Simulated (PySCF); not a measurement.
# C2H13NSi3 (SMILES C[SiH2]N([SiH3])[SiH2]C): what the fields show

The calculation's input:

```
{"job": {"kind": "uv", "xc": "wB97X-D", "basis": "def2-SVPD", "nstates": 8, "ntriplets": 3}, "charge": 0, "multiplicity": 1}
C     -2.150130    -1.775056     0.580121
Si    -1.886124    -0.045099    -0.132056
N     -0.214502     0.451895    -0.017038
Si     0.195912     2.089496    -0.460209
Si     1.017057    -0.686261     0.473690
C      2.737569     0.095540     0.424302
H     -3.194091    -2.059546     0.496588
H     -1.560839    -2.518551     0.054574
H     -1.876981    -1.821577     1.628836
H     -2.697750     0.919989     0.621521
H     -2.277045    -0.031336    -1.549976
H      0.814403     2.757240     0.688184
H     -1.041621     2.770428    -0.833367
H      1.115109     2.072419    -1.601196
H      0.728015    -1.129265     1.846269
H      0.989129    -1.836004    -0.443479
H      2.997236     0.427470    -0.575266
H      3.485770    -0.625752     0.736783
H      2.809080     0.953220     1.084587
```

Run with:

```sh
OMP_NUM_THREADS=1 python probes_run.py task.json out
```

Geometry: GFN2-xTB.

These are results of wB97X-D/def2-SVPD, SCF density, gas phase (PySCF), not measurements.

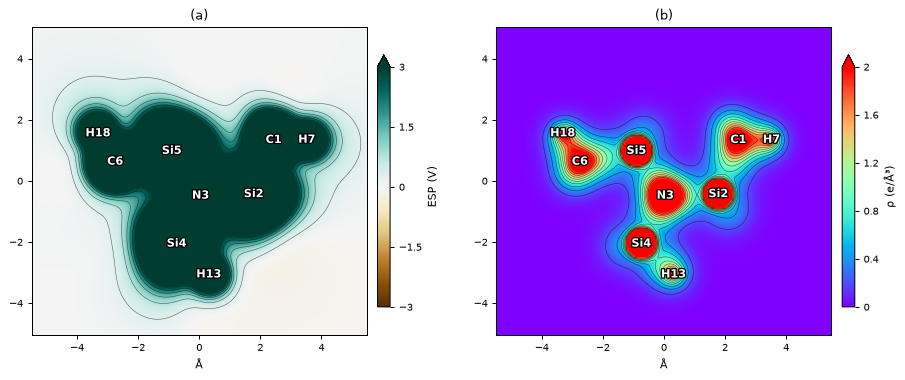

Figure 1. (a) molecular electrostatic potential; (b) total electron density on the plane of atoms Si5, C6 and H18.

Describe what can be read from this map.

The section cuts through C, Si, N and H sites.
Si–N (1.75 Å): ρ at the midpoint is about 1 e/Å³.
C–Si (1.89 Å): ρ at the midpoint is about 0.95 e/Å³.
C–H (1.09 Å): ρ is about 1.9 e/Å³ halfway.
Si–H (1.46 Å): ρ at the midpoint is about 0.8 e/Å³.
The potential has no marked negative region in this plane.

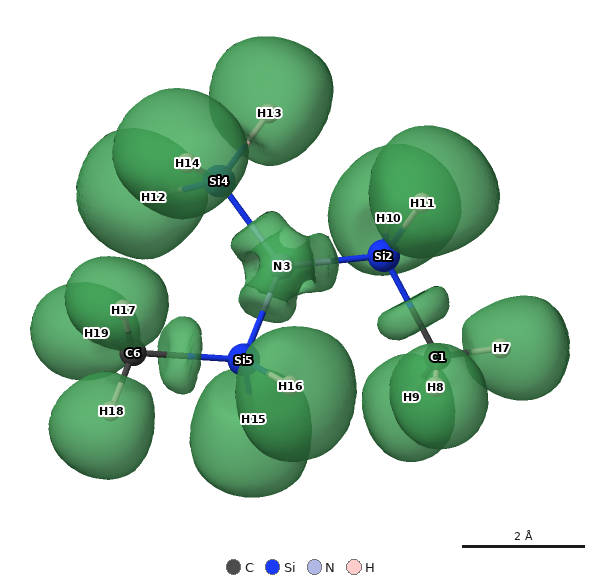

Figure 2. Isosurface of the electron localisation function at 0.8 (green), seen at an oblique angle. Core shells and regions of very low density are left out.

Describe the localisation domains.

The ELF exceeds this value in two regions between bonded C–Si atoms (shared pairs), 13 regions around hydrogen nuclei and one region on N in which the atom's valence shell and bonds are merged.


Si–N (1.75 Å): the ELF peaks at about 0.90 between the atoms, as expected for a polar covalent bond. C–Si (1.89 Å): the ELF peaks at about 0.95 between the atoms; a covalent bond.

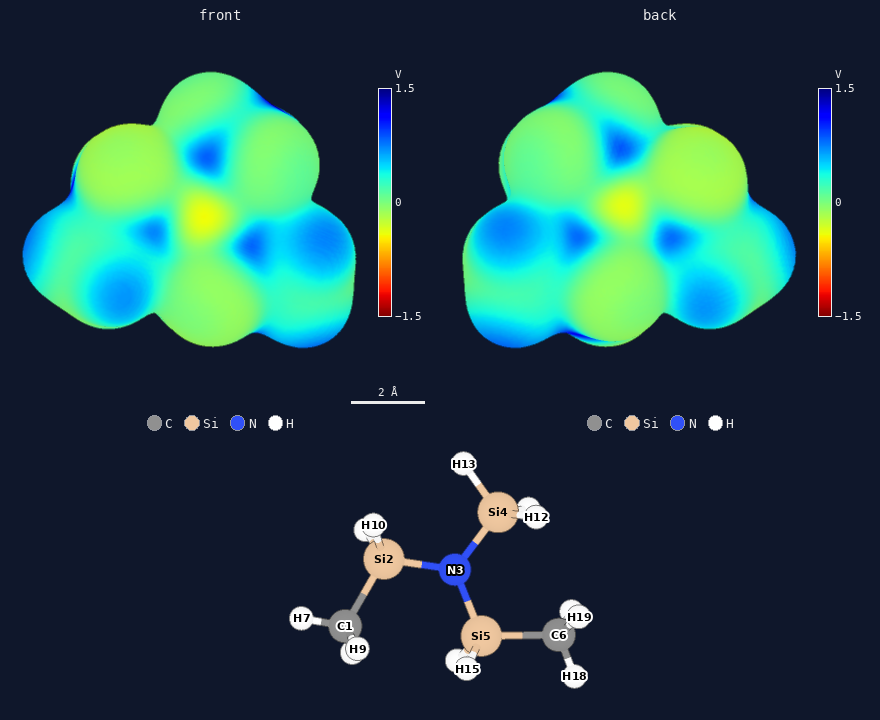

Figure 3. The molecular electrostatic potential painted on the density surface at 0.002 e/bohr³, seen from the front and from behind; red is negative and blue positive. The bare structure is drawn below in the same view.

Describe the electrostatic potential map.

The most negative region (about −0.4 V) lies over N3, the most positive (about +1.2 V) over Si4 and Si5.

What dipole moment does the calculation give?

Its dipole moment is 0.66 D.

Run time: the TDDFT wB97X-D/def2-SVPD run behind this (19 atoms in its input) needed 3.3 min of wall time on one thread of Intel Xeon at 2.5 GHz, with a peak memory of 1 GiB. The host was shared with other jobs, which can slow a run.
